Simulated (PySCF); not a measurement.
**C3H8P2: NMR shielding calculation**

System: C3H8P2.
Method: GIAO PBE0/aug-cc-pVDZ NMR shielding, non-relativistic, IEF-PCM cyclohexane (PySCF 2.14.0).

The geometry comes from this level: GFN2-xTB. It belongs to a series of runs on one base structure; here: solvent cyclohexane; PBE0/aug-cc-pVDZ; grid level 3. Figures and captions count atoms from 1; the log counts them from 0 in places.

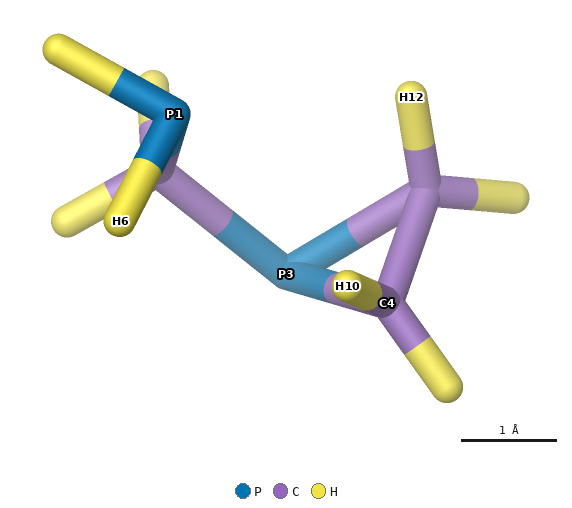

The structure (stick view, seen at a tilt; atoms are numbered from 1 in the order of the input). Bond lengths as drawn: C–C 1.50 Å, C–H 1.08 to 1.10 Å, C–P 1.84 to 1.88 Å and H–P 1.40 Å.

**Input file**
```
{"job": {"kind": "nmr", "xc": "PBE0", "basis": "aug-cc-pVDZ", "solvent": "cyclohexane", "pop": true, "grid": 3}, "charge": 0, "multiplicity": 1}
P      1.437745     0.595974    -0.955508
C      1.154490    -0.165470     0.722560
P     -0.568429    -0.786062     1.141849
C     -1.446601    -0.603961    -0.466303
C     -1.572779     0.585967     0.443049
H      1.706476    -0.602652    -1.617579
H      2.794436     0.823654    -0.722391
H      1.854265    -0.992417     0.876750
H      1.389471     0.604695     1.467270
H     -0.849626    -0.493523    -1.364587
H     -2.323501    -1.223951    -0.600896
H     -1.042440     1.488102     0.162399
H     -2.537895     0.770128     0.895658
```

The first line tells a small driver script what to run in PySCF; the rest is the geometry in Å.

Run on 1 CPU thread, shared host.

Command:
```bash
OMP_NUM_THREADS=1 python <driver script> task.json out
```

**The program's output**
```
coarse grid: 11472 points
cycle   1  E = -801.3663835869  dE =  4.706e-01  |g| = 3.193e-01  |ddm| = 8.036e+00
cycle   2  E = -801.3475891864  dE =  1.879e-02  |g| = 4.129e-01  |ddm| = 1.556e+00
cycle   3  E = -801.3945978226  dE = -4.701e-02  |g| = 3.467e-02  |ddm| = 7.774e-01
cycle   4  E = -801.3949422608  dE = -3.444e-04  |g| = 1.303e-02  |ddm| = 1.112e-01
cycle   5  E = -801.3949853890  dE = -4.313e-05  |g| = 5.946e-03  |ddm| = 3.731e-02
cycle   6  E = -801.3949954515  dE = -1.006e-05  |g| = 9.653e-04  |ddm| = 1.200e-02
cycle   7  E = -801.3949957077  dE = -2.562e-07  |g| = 2.416e-04  |ddm| = 2.551e-03
final grid: 159184 points
cycle   8  E = -801.4107087097  dE = -2.166e-05  |g| = 8.380e-03  |ddm| = 1.383e-01
cycle   9  E = -801.4106921197  dE =  1.659e-05  |g| = 1.142e-02  |ddm| = 3.857e-02
cycle  10  E = -801.4107275426  dE = -3.542e-05  |g| = 6.601e-04  |ddm| = 2.129e-02
cycle  11  E = -801.4107276820  dE = -1.394e-07  |g| = 1.434e-04  |ddm| = 1.817e-03
cycle  12  E = -801.4107276866  dE = -4.656e-09  |g| = 7.799e-05  |ddm| = 4.288e-04
cycle  13  E = -801.4107276883  dE = -1.659e-09  |g| = 1.663e-05  |ddm| = 1.635e-04
cycle  14  E = -801.4107276884  dE = -9.118e-11  |g| = 1.994e-06  |ddm| = 5.282e-05
```

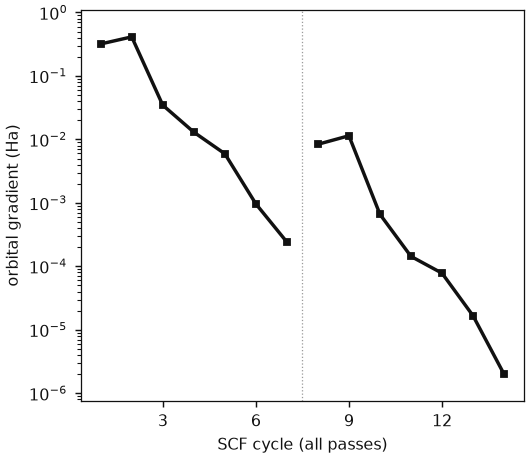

Convergence of the self-consistent field: orbital gradient against the SCF cycle. The dotted line marks the change from a coarse to the final integration grid. The first 7 cycles use a coarse grid, the final grid takes over at cycle 8, and the field converges after 14 cycles in all.

```
converged SCF energy = -801.4107276884

GIAO shielding tensors (ppm)
atom      isotropic    diamagn.    paramagn.     s11        s22        s33       span
  0 P      579.101     963.978    -384.877    505.142    601.166    630.995    125.853
  1 C      185.501     207.306     -21.805    169.616    183.368    203.517     33.901
  2 P      630.816     954.687    -323.871    411.325    495.493    985.629    574.304
  3 C      191.263     195.542      -4.279    162.411    192.042    219.335     56.924
  4 C      193.118     193.766      -0.649    169.533    189.700    220.119     50.586
  5 H       29.786      26.433       3.353     24.301     27.637     37.421     13.120
  6 H       29.342      23.934       5.407     23.856     26.946     37.223     13.367
  7 H       29.574      31.414      -1.841     22.337     29.343     37.041     14.704
  8 H       30.583      29.001       1.582     24.279     29.550     37.920     13.641
  9 H       30.600      27.358       3.242     23.306     29.878     38.617     15.311
 10 H       31.157      34.164      -3.007     25.075     25.592     42.802     17.727
 11 H       30.622      27.609       3.013     23.851     29.253     38.761     14.910
 12 H       30.976      34.701      -3.726     25.085     25.502     42.340     17.255
```

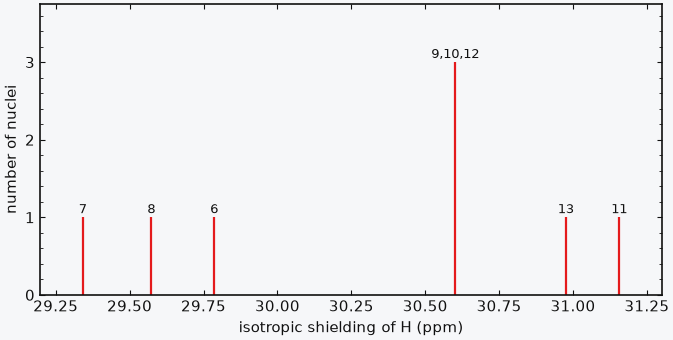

Isotropic shieldings of the hydrogen nuclei in this fixed geometry, labelled by atom number; shielding grows to the right, so chemical shift grows to the left. The least shielded is H7 (29.3 ppm), the most shielded H11 (31.2 ppm).

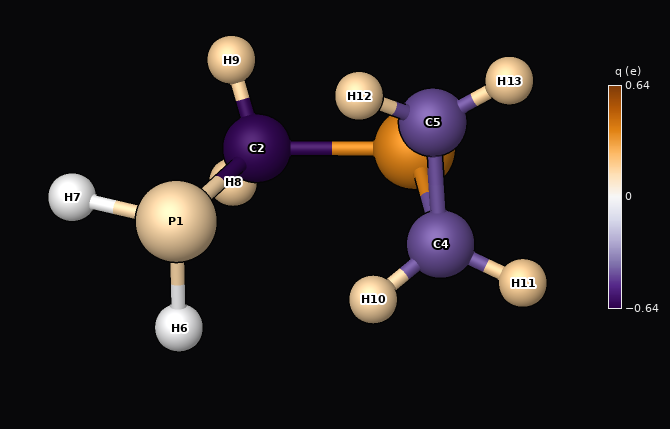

IAO charges, as the colour of each atom (ball-and-stick view, seen at a tilt; atoms are numbered from 1 in the order of the input). By element: P +0.15 to +0.38, C −0.61 to −0.44 and H −0.01 to +0.17 e.

**Summary**

| quantity | value |
| --- | --- |
| outcome | converged |
| total energy | −801.410728 hartree |
| HOMO | −6.98 eV |
| LUMO | −0.07 eV |
| dipole moment | 0.75 D |
| isotropic shielding, P | 579.1 to 630.8 ppm |
| isotropic shielding, C | 185.5 to 193.1 ppm |
| isotropic shielding, H | 29.3 to 31.2 ppm |
| wall time | 94 s |
| peak memory | 0.87 GiB |

**Notes**

Settings chosen away from the usual ones: solvent cyclohexane; PBE0/aug-cc-pVDZ; grid level 3.
